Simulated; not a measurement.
**C2H8Al2Cl4N2 ((Cl2Al-mu-NHMe)2): density, localisation and related maps**

Input

```
crystal:
  periodic: [false, false, false]
  atoms:
    - {symbol: Al, position_ang: [-1.105715, 0.311357, -0.890630]}
    - {symbol: Cl, position_ang: [-1.664892, 1.881368, -2.212673]}
    - {symbol: Cl, position_ang: [-2.358165, -1.384628, -0.630801]}
    - {symbol: N, position_ang: [0.747811, -0.227585, -1.226079]}
    - {symbol: C, position_ang: [1.044774, -1.633959, -1.605660]}
    - {symbol: Al, position_ang: [1.278816, 0.428243, 0.542081]}
    - {symbol: Cl, position_ang: [2.592864, 2.089525, 0.345506]}
    - {symbol: Cl, position_ang: [1.756836, -1.182991, 1.841283]}
    - {symbol: N, position_ang: [-0.555638, 1.049118, 0.839048]}
    - {symbol: C, position_ang: [-1.276894, 0.639728, 2.072941]}
    - {symbol: H, position_ang: [1.146687, 0.401599, -1.941393]}
    - {symbol: H, position_ang: [0.592920, -1.888397, -2.585164]}
    - {symbol: H, position_ang: [2.137310, -1.812167, -1.659252]}
    - {symbol: H, position_ang: [0.623316, -2.318373, -0.846379]}
    - {symbol: H, position_ang: [-0.566876, 2.079716, 0.773419]}
    - {symbol: H, position_ang: [-1.270732, -0.462834, 2.155881]}
    - {symbol: H, position_ang: [-0.789697, 1.054377, 2.977899]}
    - {symbol: H, position_ang: [-2.332734, 0.975914, 2.049964]}
basis:
  gaussian: {orbitals: def2-TZVP, initial_orbitals: start.molden}
hamiltonian: {xc: pbe0, dispersion: d4}
scf: {omitted_lower_state_checks: [starts]}
output: {orbitals: {seedname: orbitals}}
```

Command:

```sh
dft run in.yaml --threads 4 --pin off --events-out ev --progress --plain --max-ram 6963MiB
```

Geometry: PBE-D4/def2-SVP.

Theory: RKS PBE0-D4/def2-TZVP.

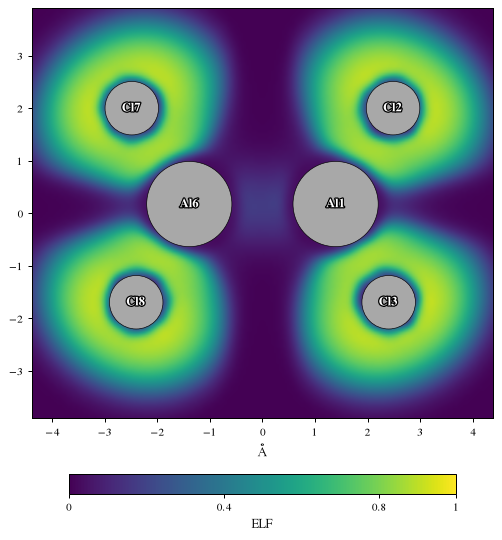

Figure 1. ELF on the plane of atoms Cl7, Al6 and Cl8. Grey discs cover the atomic cores.

> What does the map show?

The section cuts through Al and Cl sites.
Al–Cl (2.12 Å): the ELF peaks at about 0.85 in the valence shell of Cl, 0.9 Å from its nucleus, and is about 0.80 at the midpoint.
The ELF also peaks beside Cl3, Cl8, Cl7 and Cl2, away from the bonds: lone-pair regions.

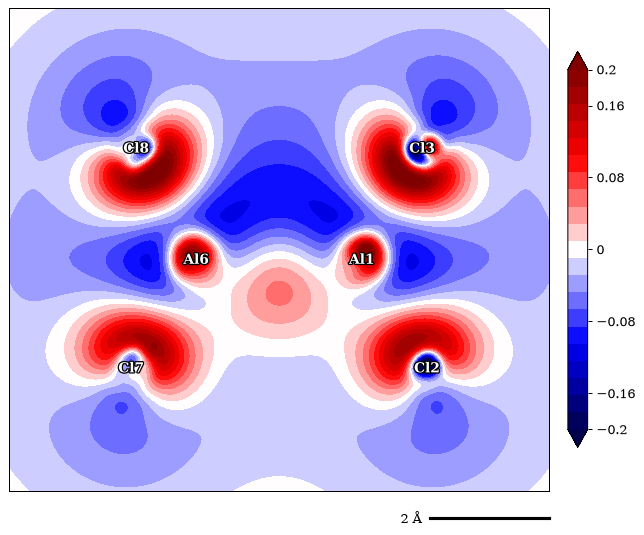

Figure 2. The LUMO on the plane of atoms Cl2, Al1 and Cl3 (values in Å⁻³ᐟ²; the overall sign is arbitrary).

> Describe this orbital and give its energy.

It lies mainly on Al1 (about 15 %), Al6 (about 15 %), Cl3 (about 5 %) and Cl8 (about 5 %). Its energy is −0.32 eV.

The PBE0-D4/def2-TZVP single point behind this (18 atoms in its input) needed 18 s on 4 threads of Arm Neoverse V2. The host was shared, and the program was a development build.
